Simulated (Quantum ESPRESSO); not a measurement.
# 1T-PdTe2, 1 layer: a series in biaxial strain, part 3 of 7

Wanted: a table for 1T-PdTe2, 1 layer against biaxial strain, and what can be fitted to it.

Quantum ESPRESSO 7.5; plane-wave DFT, PBE, GBRV ultrasoft pseudopotentials.

So far. Step 2 (Relaxing cell and ions of the reference):  The last row is no step: it is a fresh SCF in the final cell with a new plane-wave basis, -0 meV from the row before. Step 3 (Relaxing the ions, -4 %): The relaxation lowers the energy by 35 meV an atom.

**4. Self-consistent run, -4 %**

The self-consistent run of this member.

The input, m0.scf.in:

```
&control
  prefix = 'm0.scf'
  outdir = './out'
  pseudo_dir = './pseudo'
  calculation = 'scf'
  tprnfor = .true.
/
&system
  ibrav = 0
  nat = 3
  ntyp = 2
  ecutwfc = 40
  ecutrho = 200
  occupations = 'smearing'
  smearing = 'fd'
  degauss = 0.002
  nbnd = 18
/
&electrons
  conv_thr = 1e-09
  mixing_beta = 0.4
  electron_maxstep = 120
  mixing_mode = 'plain'
/
ATOMIC_SPECIES
  Te  127.6000  te_pbe_v1.uspp.F.UPF
  Pd  106.4200  pd_pbe_v1.4.uspp.F.UPF
CELL_PARAMETERS angstrom
  3.87632079072000 0.00000000000000 0.00000000000000
  -1.93816039488000 3.35699227776000 0.00000000000000
  0.00000000000000 0.00000000000000 17.54099796700000
ATOMIC_POSITIONS crystal
  Te  0.666666666700 0.333333333300 0.414292539900
  Pd  0.000000000000 0.000000000000 0.500000000000
  Te  0.333333333300 0.666666666700 0.585707460100
K_POINTS automatic
  12 12 1 0 0 0
```

On the command line:

```console
$ OMP_NUM_THREADS=1 mpirun -n 4 pw.x -nk 4 -in m0.scf.in > m0.scf.out
```

The program printed:

```text
[banner, memory and clock lines left out]
Program PWSCF v.7.5 starts
[citation notice left out]

[...]
Message from routine setup:
[...]
bravais-lattice index     =            0
     lattice parameter (alat)  =       7.3252  a.u.
     unit-cell volume          =    1540.3555 (a.u.)^3
     number of atoms/cell      =            3
     number of atomic types    =            2
     number of electrons       =        28.00
     number of Kohn-Sham states=           18
     kinetic-energy cutoff     =      40.0000  Ry
     charge density cutoff     =     200.0000  Ry
     scf convergence threshold =      1.0E-09
     mixing beta               =       0.4000
     number of iterations used =            8  plain     mixing
     Exchange-correlation=  SLA  PW   PBX  PBC
                           (   1   4   3   4   0   0   0)

[...]
PseudoPot. # 1 for Te read from file:
     ./pseudo/te_pbe_v1.uspp.F.UPF
     Pseudo is Ultrasoft + core correction, Zval =  6.0
     Generated by new atomic code, or converted to UPF format
     Using radial grid of  891 points,  5 beta functions with:
                l(1) =   0
                l(2) =   0
                l(3) =   1
                l(4) =   1
                l(5) =   2
     Q(r) pseudized with  6 coefficients,  rinner =    1.800   1.800   1.800
                                                       1.800   1.800

     PseudoPot. # 2 for Pd read from file:
     ./pseudo/pd_pbe_v1.4.uspp.F.UPF
     Pseudo is Ultrasoft + core correction, Zval = 16.0
     Generated by new atomic code, or converted to UPF format
     Using radial grid of  887 points,  6 beta functions with:
                l(1) =   0
                l(2) =   0
                l(3) =   1
                l(4) =   1
                l(5) =   2
                l(6) =   2
     Q(r) pseudized with  8 coefficients,  rinner =    1.130   1.130   1.130
                                                       1.130   1.130

     atomic species   valence    mass     pseudopotential
     Te                6.00   127.60000     Te( 1.00)
     Pd               16.00   106.42000     Pd( 1.00)

     12 Sym. Ops., with inversion, found

[...]
number of k points=    19  Fermi-Dirac smearing, width (Ry)=  0.0020
[...]
Dense  grid:    73805 G-vectors     FFT dimensions: (  36,  36, 150)

     Smooth grid:    52615 G-vectors     FFT dimensions: (  30,  30, 135)

     Initial potential from superposition of free atoms

     starting charge      27.4996, renormalised to      28.0000

     negative rho (up, down):  7.876E-02 0.000E+00
     Starting wfcs are   20 randomized atomic wfcs

     per-process dynamical memory:    57.4 Mb

     Self-consistent Calculation

     iteration #  1     ecut=    40.00 Ry     beta= 0.40
     Davidson diagonalization with overlap
     ethr =  1.00E-02,  avg # of iterations =  5.1

     negative rho (up, down):  7.802E-02 0.000E+00

     total energy              =    -250.39807045 Ry
     estimated scf accuracy    <       3.08627247 Ry

     iteration #  2     ecut=    40.00 Ry     beta= 0.40
[...]
negative rho (up, down):  7.987E-02 0.000E+00

[...]
total energy              =    -251.42567471 Ry
     estimated scf accuracy    <       3.48465854 Ry

     iteration #  3     ecut=    40.00 Ry     beta= 0.40
[...]
negative rho (up, down):  8.050E-02 0.000E+00

[...]
total energy              =    -251.70485716 Ry
     estimated scf accuracy    <       0.18098247 Ry

     iteration #  4     ecut=    40.00 Ry     beta= 0.40
[...]
negative rho (up, down):  8.150E-02 0.000E+00

[...]
total energy              =    -251.73762007 Ry
     estimated scf accuracy    <       0.00716288 Ry

     iteration #  5     ecut=    40.00 Ry     beta= 0.40
[...]
negative rho (up, down):  8.158E-02 0.000E+00

[...]
total energy              =    -251.73933002 Ry
     estimated scf accuracy    <       0.00050940 Ry

     iteration #  6     ecut=    40.00 Ry     beta= 0.40
[...]
negative rho (up, down):  8.174E-02 0.000E+00

[...]
total energy              =    -251.73935788 Ry
     estimated scf accuracy    <       0.00019020 Ry

     iteration #  7     ecut=    40.00 Ry     beta= 0.40
[...]
negative rho (up, down):  8.178E-02 0.000E+00

[...]
total energy              =    -251.73939272 Ry
     estimated scf accuracy    <       0.00009386 Ry

     iteration #  8     ecut=    40.00 Ry     beta= 0.40
[...]
negative rho (up, down):  8.179E-02 0.000E+00

[...]
total energy              =    -251.73940549 Ry
     estimated scf accuracy    <       0.00000169 Ry

     iteration #  9     ecut=    40.00 Ry     beta= 0.40
[...]
negative rho (up, down):  8.180E-02 0.000E+00

[...]
total energy              =    -251.73940639 Ry
     estimated scf accuracy    <       0.00000075 Ry

     iteration # 10     ecut=    40.00 Ry     beta= 0.40
[...]
negative rho (up, down):  8.180E-02 0.000E+00

[...]
total energy              =    -251.73940644 Ry
     estimated scf accuracy    <       0.00000012 Ry

     iteration # 11     ecut=    40.00 Ry     beta= 0.40
[...]
negative rho (up, down):  8.180E-02 0.000E+00

[...]
End of self-consistent calculation

          k = 0.0000 0.0000 0.0000 (  6649 PWs)   bands (ev):

   -50.9853 -50.9452 -50.9452 -12.5440 -11.1681  -5.0314  -4.6270  -4.6270
    -3.3534  -3.3534  -2.1638  -0.9954   0.4206   0.4206   1.9988   1.9988
     3.8448   4.3473

          k = 0.0000 0.0962 0.0000 (  6635 PWs)   bands (ev):

   -50.9852 -50.9456 -50.9453 -12.4719 -11.1417  -4.9609  -4.6719  -4.6005
    -3.4031  -3.3726  -2.2157  -0.8818   0.0374   0.3287   1.4908   1.9031
     3.9798   4.4511

[...]
the Fermi energy is     0.2302 ev

!    total energy              =    -251.73940648 Ry
     estimated scf accuracy    <          8.9E-10 Ry
     smearing contrib. (-TS)   =      -0.00021844 Ry
     internal energy E=F+TS    =    -251.73918804 Ry

     The total energy is F=E-TS. E is the sum of the following terms:
     one-electron contribution =    -809.01104918 Ry
     hartree contribution      =     409.66223753 Ry
     xc contribution           =     -60.18998268 Ry
     ewald contribution        =     207.79960629 Ry

     convergence has been achieved in  11 iterations

     negative rho (up, down):  8.180E-02 0.000E+00

     Forces acting on atoms (cartesian axes, Ry/au):

     atom    1 type  1   force =     0.00000000    0.00000000   -0.00003170
     atom    2 type  2   force =     0.00000000    0.00000000    0.00000000
     atom    3 type  1   force =    -0.00000000   -0.00000000    0.00003170

     Total force =     0.000045     Total SCF correction =     0.000012
     SCF correction compared to forces is large: reduce conv_thr to get better values

[...]
```

Elapsed: 14 s, on 4 MPI ranks of Arm Neoverse V1, shared host; peak memory 0.47 GiB; 57 s of CPU time.

This step gave:

| Quantity | Value |
| --- | --- |
| free energy | -3425.0891 eV |
| energy at zero smearing | -3425.0876 eV |
| Fermi energy | 0.2302 eV |
| valence top, on the run's zero | 0.4206 eV |
| conduction bottom, on the run's zero | 0.1207 eV |

By band count these two levels touch or overlap: there is no gap, and they are no band edges.

**5. Electrostatic potential, -4 %**

plot_num = 11 writes the bare and Hartree potential, from which vacuum levels or, in a crystal, the mean potential are read.

The input, m0.pot.in:

```
&inputpp
  prefix = 'm0.scf'
  outdir = './out'
  filplot = 'm0.pot.dat'
  plot_num = 11
/
```

On the command line:

```console
$ OMP_NUM_THREADS=1 mpirun -n 4 pp.x -in m0.pot.in > m0.pot.out
```

The program printed:

```text
[banner, memory and clock lines left out]
Program POST-PROC v.7.5 starts

          URL

     ./out/m0.scf.save/

     IMPORTANT: XC functional enforced from input :
     Exchange-correlation= PBE
                           (   1   4   3   4   0   0   0)
     Any further DFT definition will be discarded
     Please, verify this is what you really want

     negative rho (up, down):  8.180E-02 0.000E+00

     Calling punch_plot, plot_num =  11
     Writing data to file  m0.pot.dat
     Message from routine chdens:
     namelist plot not found or invalid, exiting
```

The job ended after 0.98 s (4 MPI ranks; peak memory 0.09 GiB).

Numbers from this step:

```
work function of the upper face                                       : 4.451 eV
slope of the potential above                                          : 2.97e-4 eV/Å
upper vacuum line continued to the top atoms, over the Fermi level    : 4.449 eV
work function of the lower face                                       : 4.451 eV
slope of the potential below                                          : -2.05e-4 eV/Å
lower vacuum line continued to the bottom atoms, over the Fermi level : 4.450 eV
```

Electrostatic potential energy of an electron; zero at the Fermi level. Potential energy, planar mean against z:

| z (Å) | potential energy, planar mean (eV) |
| --- | --- |
| 0 | 4.45 |
| 1 | 4.45 |
| 2 | 4.45 |
| 3 | 4.45 |
| 4 | 4.44 |
| 5 | 4.33 |
| 6 | 2.74 |
| 7 | 15.2 |
| 8 | -0.625 |
| 9 | -5.53 |
| 10 | 14.4 |
| 11 | 3.00 |
| 12 | 3.95 |
| 13 | 4.41 |
| 14 | 4.45 |
| 15 | 4.45 |
| 16 | 4.45 |
| 17 | 4.45 |

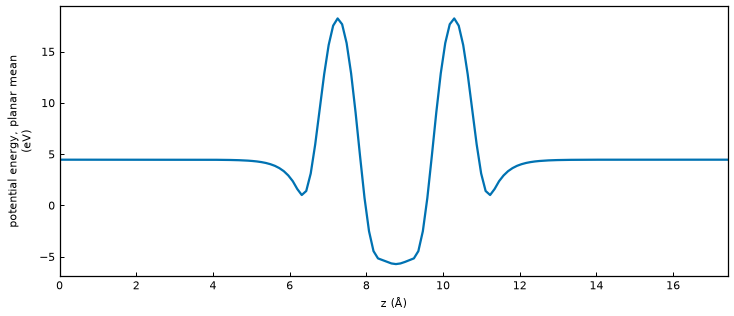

Potential energy, planar mean, plotted against z.

(Continued in part 4 of 7.)

[Logs are printed without paths, hosts, clocks, repeated set-up lines and the standing remarks that a program may print on its own settings, such as how far it seeks lower states.]

[Hosts, paths, dates, database ids (printed as entryN), source tags and the programs' standing remarks are cut or masked in the printed files.]

[Maps of the electrostatic potential energy from the unnamed code leave out the sawtooth potential of an applied field or a dipole correction, so their vacuum need not be flat; planar profiles and work functions include it.]
